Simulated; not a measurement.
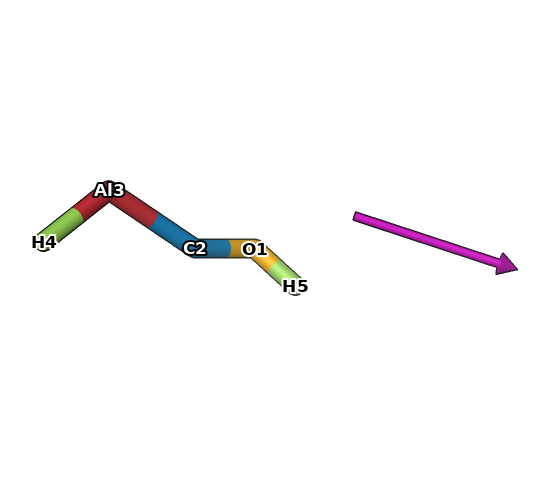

The arrow beside the molecule shows the direction of the dipole moment, from the negative to the positive end (its length means nothing). State: neutral, doublet. The computed structure is the end point of a PBE-D4/def2-SVP optimisation. No frequency run is at hand to confirm it as a minimum. Properties computed with UKS PBE-D4/def2-SVP.

### Estimate the dipole moment.

2.15 D; it points from the side of H4 to the side of H5 (the outermost atoms at the two ends).

Run time: the run behind this (5 atoms in its input) took 24 s on 2 threads of Arm Neoverse V1. The host was shared, so the time is rough. The program was a development build.
